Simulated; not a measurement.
# Electrostatic potential of Ag(511)

A slab of Ag(511) between vacuum on both sides (PBEsol, 22 × 8 k-points in the plane). The curve is the electrostatic potential energy of an electron, averaged over planes parallel to the surface; zero is the Fermi level.

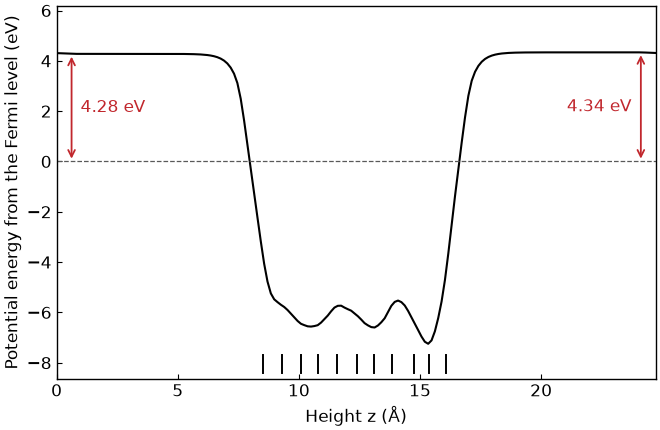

Away from the slab the potential is flat, and its height above the Fermi level is the work function: 4.34 eV on the upper face and 4.28 eV on the lower one. The difference of 0.06 eV is the step that the slab's dipole makes between its two sides. The ticks at the foot mark the 11 atomic layers, 7.6 Å from the first to the last. Near the lower face the layers keep the bulk's spacing, near the upper one they are relaxed. Near the atoms the curve depends on how their cores are smoothed; only its flat parts count here.

Unless a measurement is named, the values are calculated.

Cost of the run (SCF and DOS, PBEsol, Ag, 11 atoms, k-mesh 22×8×1, cutoff 420 eV): 2.5 min of wall time on 4 threads of Intel Xeon Platinum 8581C at 2.10GHz (Emerald Rapids), shared host.
